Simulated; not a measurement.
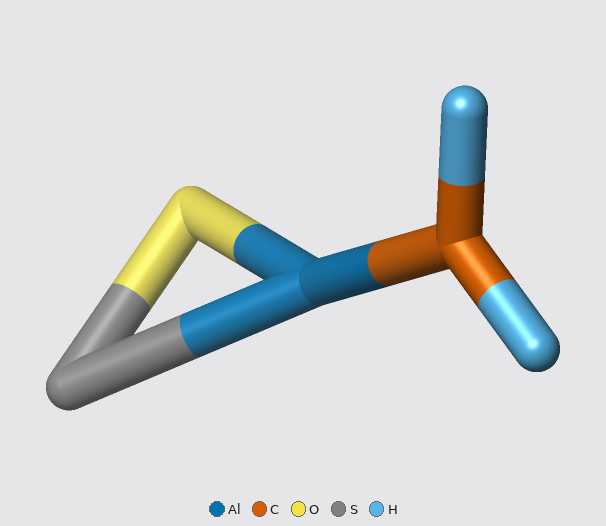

Charge +1, singlet. Computed geometry: PBE0-D4/def2-TZVP optimisation. No frequency run is at hand to confirm it as a minimum. Level of theory: RKS PBE0-D4/def2-TZVPP.

Q: Estimate the HOMO energy (Kohn–Sham orbital).

A: −12.05 eV.

Q: Give the HOMO–LUMO gap at this level.

A: 1.19 eV.

The PBE0-D4/def2-TZVPP run behind this (6 atoms in its input) needed 1.1 s (wall time) on 2 threads of AMD EPYC 9B45. The host was shared, so the time is rough. The program was a development build.
